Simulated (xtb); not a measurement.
## C2H2F2: frequency calculation

The run: frequency calculation of C2H2F2. Method and program: GFN2-xTB (xtb 6.7.1).

The geometry was optimised with GFN2-xTB.

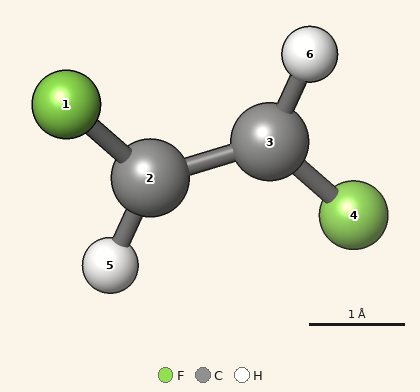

The structure as given in the input (ball-and-stick view, seen at a tilt; atoms are numbered from 1 in the order of the input). Bond lengths as drawn: C–C 1.32 Å, C–F 1.34 Å and C–H 1.08 Å.

Input (struc.xyz)
```
6
C2H2F2
F     -1.01780400    -0.01546400    -1.44195600
C      0.06113400     0.03006700    -0.65640900
C     -0.06121900    -0.03006300     0.65639400
F      1.01785100     0.01549500     1.44179700
H      0.98938800     0.11701500    -1.20025500
H     -0.98935100    -0.11705100     1.20043000
```

File input.inp
```
$hess
   sccacc=0.005
$end
```

Run as:
```bash
xtb --hess --input input.inp -- struc.xyz | tee out.txt
```

The program's output
```
* xtb version 6.7.1
   ID    Z sym.   atoms
    1    9 F      1, 4
    2    6 C      2, 3
    3    1 H      5, 6

           -------------------------------------------------
          |                Calculation Setup                |
           -------------------------------------------------

          program call               : xtb --hess --input input.inp -- struc.xyz
          coordinate file            : struc.xyz
          omp threads                :                     1

           -------------------------------------------------
          |                 G F N 2 - x T B                 |
           -------------------------------------------------

      * Hamiltonian:
        H0-scaling (s, p, d)           1.850000    2.230000    2.230000
        zeta-weighting                 0.500000
      * Dispersion:
        s8                             2.700000
        a1                             0.520000
        a2                             5.000000
        s9                             5.000000
      * Repulsion:
        kExp                           1.500000    1.000000
        rExp                           1.000000
      * Coulomb:
        alpha                          2.000000
        third order                    shell-resolved
        anisotropic                    true
        a3                             3.000000
        a5                             4.000000
        cn-shift                       1.200000
        cn-exp                         4.000000
        max-rad                        5.000000

          ...................................................
          :                      SETUP                      :
          :.................................................:
          :  # basis functions                  18          :
          :  # atomic orbitals                  18          :
          :  # shells                           10          :
          :  # electrons                        24          :
          :  max. iterations                   250          :
          :  Hamiltonian                  GFN2-xTB          :
          :  restarted?                      false          :
          :  GBSA solvation                  false          :
          :  PC potential                    false          :
          :  electronic temp.          300.0000000     K    :
          :  accuracy                    1.0000000          :
          :  -> integral cutoff          0.2500000E+02      :
          :  -> integral neglect         0.1000000E-07      :
          :  -> SCF convergence          0.1000000E-05 Eh   :
          :  -> wf. convergence          0.1000000E-03 e    :
          :  Broyden damping             0.4000000          :
          :  net charge                          0          :
          :  unpaired electrons                  0          :
          ...................................................

 iter      E             dE          RMSdq      gap      omega  full diag
   1    -14.8248883 -0.148249E+02  0.518E+00    5.31       0.0  T
   2    -14.8343457 -0.945743E-02  0.284E+00    5.08       1.0  T
   3    -14.8347733 -0.427584E-03  0.762E-01    5.16       1.0  T
   4    -14.8347983 -0.250303E-04  0.103E-01    5.17       1.0  T
   5    -14.8348020 -0.372246E-05  0.252E-02    5.17       1.6  T
   6    -14.8348023 -0.285951E-06  0.812E-03    5.17       5.0  T
   7    -14.8348024 -0.809061E-07  0.162E-03    5.17      25.2  T
   8    -14.8348024 -0.107324E-07  0.556E-04    5.17      73.5  T
   9    -14.8348024 -0.136037E-09  0.125E-04    5.17     325.4  T

   *** convergence criteria satisfied after 9 iterations ***

         #    Occupation            Energy/Eh            Energy/eV
      -------------------------------------------------------------
         1        2.0000           -0.8462408             -23.0274
       ...           ...                  ...                  ...
         6        2.0000           -0.5780608             -15.7298
         7        2.0000           -0.5643385             -15.3564
         8        2.0000           -0.5471213             -14.8879
         9        2.0000           -0.5382857             -14.6475
        10        2.0000           -0.5108670             -13.9014
        11        2.0000           -0.4796199             -13.0511
        12        2.0000           -0.4382621             -11.9257 (HOMO)
        13                         -0.2483003              -6.7566 (LUMO)
        14                          0.0013786               0.0375
        15                          0.0825591               2.2465
        16                          0.1552107               4.2235
        17                          0.3511061               9.5541
        18                          0.5709578              15.5366
      -------------------------------------------------------------
                  HL-Gap            0.1899618 Eh            5.1691 eV
             Fermi-level           -0.3432812 Eh           -9.3412 eV

 SCC (total)                   0 d,  0 h,  0 min,  0.005 sec
 SCC setup                      ...        0 min,  0.000 sec (  2.025%)
 Dispersion                     ...        0 min,  0.000 sec (  1.197%)
 classical contributions        ...        0 min,  0.000 sec (  0.338%)
 integral evaluation            ...        0 min,  0.001 sec ( 14.253%)
 iterations                     ...        0 min,  0.003 sec ( 50.209%)
 molecular gradient             ...        0 min,  0.002 sec ( 28.356%)
 printout                       ...        0 min,  0.000 sec (  3.236%)

         :::::::::::::::::::::::::::::::::::::::::::::::::::::
         ::                     SUMMARY                     ::
         :::::::::::::::::::::::::::::::::::::::::::::::::::::
         :: total energy             -14.723727243626 Eh    ::
         :: gradient norm              0.000023874248 Eh/a0 ::
         :: HOMO-LUMO gap              5.169123535393 eV    ::
         ::.................................................::
         :: SCC energy               -14.834802329952 Eh    ::
         :: -> isotropic ES            0.019171598722 Eh    ::
         :: -> anisotropic ES         -0.001164837250 Eh    ::
         :: -> anisotropic XC         -0.004801777074 Eh    ::
         :: -> dispersion             -0.001797458398 Eh    ::
         :: repulsion energy           0.111075086326 Eh    ::
         :: add. restraining           0.000000000000 Eh    ::
         :: total charge              -0.000000000000 e     ::
         :::::::::::::::::::::::::::::::::::::::::::::::::::::

           -------------------------------------------------
          |                Numerical Hessian                |
           -------------------------------------------------
step length          :   0.00500
SCC accuracy         :   0.00500
Hessian scale factor :   1.00000
frozen atoms in %    :   0.00000    0
RMS gradient         :   0.00002
estimated CPU  time      0.00 min

writing file <hessian>.

 projected vibrational frequencies (cm⁻¹)
eigval :       -0.00    -0.00    -0.00     0.00     0.00     0.00
eigval :      288.02   323.42   524.58   688.22   952.16  1107.79
eigval :     1141.90  1202.54  1227.36  1730.33  3094.08  3104.22
           -------------------------------------------------
          |                Property Printout                |
           -------------------------------------------------

    * Orbital Energies and Occupations

         #    Occupation            Energy/Eh            Energy/eV
      -------------------------------------------------------------
         1        2.0000           -0.8462419             -23.0274
         2        2.0000           -0.8421949             -22.9173
         3        2.0000           -0.6778991             -18.4466
         4        2.0000           -0.6194477             -16.8560
         5        2.0000           -0.5894198             -16.0389
         6        2.0000           -0.5780613             -15.7298
         7        2.0000           -0.5643390             -15.3564
         8        2.0000           -0.5471218             -14.8879
         9        2.0000           -0.5382868             -14.6475
        10        2.0000           -0.5108680             -13.9014
        11        2.0000           -0.4796203             -13.0511
        12        2.0000           -0.4382621             -11.9257 (HOMO)
        13                         -0.2482996              -6.7566 (LUMO)
        14                          0.0013785               0.0375
        15                          0.0825599               2.2466
        16                          0.1552111               4.2235
        17                          0.3511067               9.5541
        18                          0.5709586              15.5366
      -------------------------------------------------------------
                  HL-Gap            0.1899625 Eh            5.1691 eV
             Fermi-level           -0.3432809 Eh           -9.3411 eV

     #   Z          covCN         q      C6AA      α(0)
     1   9 F        0.788    -0.196    11.196     3.952
     2   6 C        2.694     0.109    25.573     8.276
     3   6 C        2.694     0.109    25.574     8.277
     4   9 F        0.788    -0.196    11.196     3.952
     5   1 H        0.926     0.087     1.906     2.159
     6   1 H        0.926     0.087     1.906     2.159

 Mol. C6AA /au·bohr⁶  :        376.102617
 Mol. C8AA /au·bohr⁸  :       8266.471671
 Mol. α(0) /au        :         28.775477

Wiberg/Mayer (AO) data.
largest (>0.10) Wiberg bond orders for each atom

 ---------------------------------------------------------------------------
     #   Z sym  total        # sym  WBO       # sym  WBO       # sym  WBO
 ---------------------------------------------------------------------------
     1   9 F    1.119 --     2 C    0.990
     2   6 C    3.881 --     3 C    1.844     1 F    0.990     5 H    0.953
     3   6 C    3.881 --     2 C    1.844     4 F    0.990     6 H    0.953
     4   9 F    1.119 --     3 C    0.990
     5   1 H    0.992 --     2 C    0.953
     6   1 H    0.992 --     3 C    0.953
 ---------------------------------------------------------------------------

Topologies differ in total number of bonds
Writing topology from bond orders to xtbtopo.mol

molecular dipole:
                 x           y           z       tot (Debye)
 q only:       -0.000      -0.000       0.000
   full:       -0.000      -0.000       0.000       0.000
molecular quadrupole (traceless):
                xx          xy          yy          xz          yz          zz
 q only:       -0.003       0.077       1.268      -4.241      -0.201      -1.265
  q+dip:       -0.643       0.135       1.482      -7.241      -0.422      -0.838
   full:       -0.542       0.068       2.028      -6.335      -0.311      -1.486

           -------------------------------------------------
          |               Frequency Printout                |
           -------------------------------------------------
 projected vibrational frequencies (cm⁻¹)
eigval :       -0.00    -0.00    -0.00     0.00     0.00     0.00
eigval :      288.02   323.42   524.58   688.22   952.16  1107.79
eigval :     1141.90  1202.54  1227.36  1730.33  3094.08  3104.22
 reduced masses (amu)
   1: 16.40   2: 13.42   3: 16.34   4: 17.86   5: 15.33   6: 11.12   7: 13.34   8: 14.31
   9: 17.03  10:  6.77  11:  1.90  12: 12.32  13: 10.98  14:  6.27  15:  3.29  16: 11.73
  17:  1.87  18:  1.82
 IR intensities (km·mol⁻¹)
   1:  0.00   2:  0.00   3:  0.00   4:  0.00   5:  0.00   6:  0.00   7: 15.93   8: 20.98
   9:  0.00  10:  0.00  11: 36.27  12:  0.00  13:254.88  14:109.75  15:  0.00  16:  0.00
  17:  0.00  18: 20.28
 Raman intensities (Ä⁴*amu⁻¹)
   1:  0.00   2:  0.00   3:  0.00   4:  0.00   5:  0.00   6:  0.00   7:  0.00   8:  0.00
   9:  0.00  10:  0.00  11:  0.00  12:  0.00  13:  0.00  14:  0.00  15:  0.00  16:  0.00
  17:  0.00  18:  0.00
 output can be read by thermo (or use thermo option).
 writing <g98.out> molden fake output.
 recommended (thermochemical) frequency scaling factor: 1.0
Molecule has the following symmetry elements: (i) (C2) (sigma)
It seems to be the C2h point group
           -------------------------------------------------
          |             Thermodynamic Functions             |
           -------------------------------------------------

c2h symmetry found (for desy threshold:  0.10E+00) used in thermo

          ...................................................
          :                      SETUP                      :
          :.................................................:
          :  # frequencies                          12      :
          :  # imaginary freq.                       0      :
          :  linear?                             false      :
          :  only rotor calc.                    false      :
          :  symmetry                              c2h      :
          :  rotational number                       2      :
          :  scaling factor                  1.0000000      :
          :  rotor cutoff                   50.0000000 cm⁻¹ :
          :  imag. cutoff                  -20.0000000 cm⁻¹ :
          :.................................................:

    mode    ω/cm⁻¹     T·S(HO)/kcal·mol⁻¹    T·S(FR)/kcal·mol⁻¹   T·S(vib)
   ------------------------------------------------------------------------
       1    288.02    -0.44292 ( 99.91%)    -0.53763 (  0.09%)    -0.44300
   ------------------------------------------------------------------------

   temp. (K)  partition function   enthalpy   heat capacity  entropy
                                   cal/mol     cal/K/mol   cal/K/mol   J/K/mol
 298.15  VIB   1.95                  799.550      6.747      4.007
         ROT  0.145E+05              888.752      2.981     22.027
         INT  0.283E+05             1688.302      9.728     26.034
         TR   0.496E+27             1481.254      4.968     38.372
         TOT                        3169.5559    14.6962    64.4063   269.4759

       T/K    H(0)-H(T)+PV         H(T)/Eh          T*S/Eh         G(T)/Eh
   ------------------------------------------------------------------------
    298.15    0.505101E-02    0.400997E-01    0.306015E-01    0.949822E-02
   ------------------------------------------------------------------------

         :::::::::::::::::::::::::::::::::::::::::::::::::::::
         ::                  THERMODYNAMIC                  ::
         :::::::::::::::::::::::::::::::::::::::::::::::::::::
         :: total free energy         -14.714229024819 Eh   ::
         ::.................................................::
         :: total energy              -14.723727243650 Eh   ::
         :: zero point energy           0.035048712092 Eh   ::
         :: G(RRHO) w/o ZPVE           -0.025550493262 Eh   ::
         :: G(RRHO) contrib.            0.009498218830 Eh   ::
         :::::::::::::::::::::::::::::::::::::::::::::::::::::

           -------------------------------------------------
          | TOTAL ENERGY              -14.723727243650 Eh   |
          | TOTAL ENTHALPY            -14.683627522729 Eh   |
          | TOTAL FREE ENERGY         -14.714229024819 Eh   |
          | GRADIENT NORM               0.000022667996 Eh/α |
          | HOMO-LUMO GAP               5.169142336659 eV   |
           -------------------------------------------------

------------------------------------------------------------------------
------------------------------------------------------------------------
 total:
 *  cpu-time:     0 d,  0 h,  0 min,  0.166 sec
 * ratio c/w:     0.975 speedup
 SCF:
 *  cpu-time:     0 d,  0 h,  0 min,  0.006 sec
 * ratio c/w:     0.997 speedup
 analytical hessian:
 *  cpu-time:     0 d,  0 h,  0 min,  0.140 sec
 * ratio c/w:     0.999 speedup
```

File vibspectrum
```
$vibrational spectrum
#  mode     symmetry     wave number   IR intensity    selection rules
#                         cm**(-1)      (km*mol⁻¹)        IR
     1                      -0.00         0.00000          -
     2                      -0.00         0.00000          -
     3                      -0.00         0.00000          -
     4                       0.00         0.00000          -
     5                       0.00         0.00000          -
     6                       0.00         0.00000          -
     7        a            288.02        15.92816         YES
     8        a            323.42        20.97762         YES
     9        a            524.58         0.00000         NO
    10        a            688.22         0.00000         NO
    11        a            952.16        36.26684         YES
    12        a           1107.79         0.00008         NO
    13        a           1141.90       254.88356         YES
    14        a           1202.54       109.74627         YES
    15        a           1227.36         0.00007         NO
    16        a           1730.33         0.00001         NO
    17        a           3094.08         0.00015         NO
    18        a           3104.22        20.28073         YES
$end
```

Standard error
```
normal termination of xtb
```

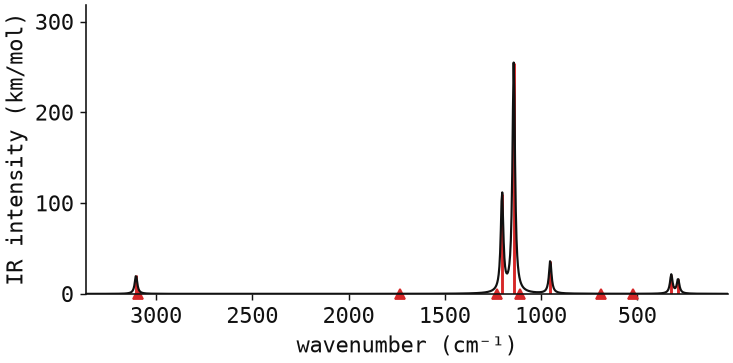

Harmonic infrared spectrum, unscaled: sticks (degenerate modes added up, dark ones marked on the axis) with a Lorentzian envelope of 16 cm⁻¹ full width, scaled to the tallest stick. 12 modes from 288 to 3104 cm⁻¹, none imaginary. The strongest line is at 1142 cm⁻¹ (255 km/mol). All modes, in cm⁻¹ (km/mol): 288 (15.9), 323 (21), 525 (0.0), 688 (0.0), 952 (36), 1108 (0.0), 1142 (255), 1203 (110), 1227 (0.0), 1730 (0.0), 3094 (0.0), 3104 (20).

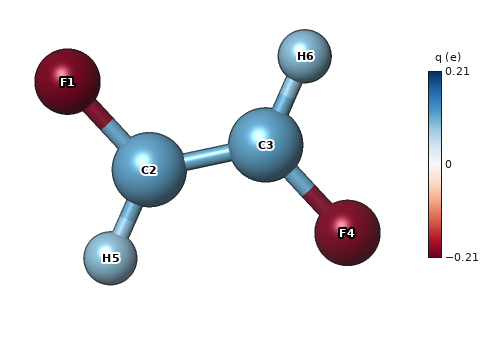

Mulliken charges, as the colour of each atom (ball-and-stick view, seen on its broad side; atoms are numbered from 1 in the order of the input). By element: F −0.20, C +0.11 and H +0.09 e.

Summary

| quantity | value |
| --- | --- |
| outcome | converged |
| electrons treated | 24 |
| total energy | −14.723727 hartree |
| dispersion energy | −0.001797 hartree |
| basis functions | 18 |
| HOMO | −11.93 eV |
| LUMO | −6.76 eV |
| zero-point energy | 0.035049 hartree |
| dipole moment | 0.00 D |
| wavenumbers, lowest and highest | 288 and 3104 cm⁻¹ |
| hardware | 1 thread of Intel Xeon @ 2.50GHz (Skylake/Cascade Lake), 189 GiB of memory available, shared host |
| peak memory | 0.072 GiB |
